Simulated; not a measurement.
# Bands of 2H-WS₂ 5 layers, 2H (AA') along high-symmetry lines in an electric field

2H-WS₂ 5 layers, 2H (AA'), with a = 3.156 Å in the plane. Computed with PBE (a plane-wave cutoff of 420 eV and 18 × 18 × 1 k-points). The field stands at right angles to the layer. Each panel has its zero at its own valence-band top.

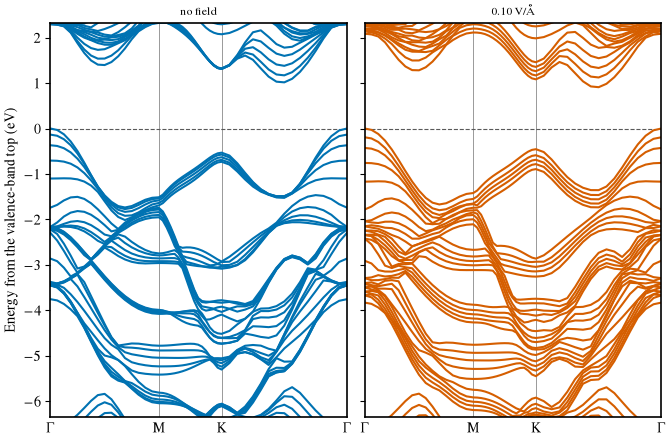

| field | gap on the path (eV) | smallest vertical gap (eV) | valence top | conduction bottom |
| --- | --- | --- | --- | --- |
| no field | 1.02 | 1.84 | Γ | between Γ and K (about 50 % of the way from Γ) |
| 0.10 V/Å | 0.91 | 1.54 | Γ | between Γ and K (about 50 % of the way from Γ) |

The gap on this path is largest with no field, 1.02 eV, and smallest with 0.10 V/Å, 0.91 eV. PBE as a rule gives too small a gap, so the measured one is probably larger. Spin–orbit coupling is left out.

What the underlying runs cost (PBE-D4, WS2, 15 atoms, k-mesh 18×18×1, cutoff 420 eV), all on 8 threads of Arm Neoverse V1, shared host:

| run | wall time |
| --- | --- |
| SCF, bands and DOS | 60 s |
| SCF and bands (altered settings) | 46 s |
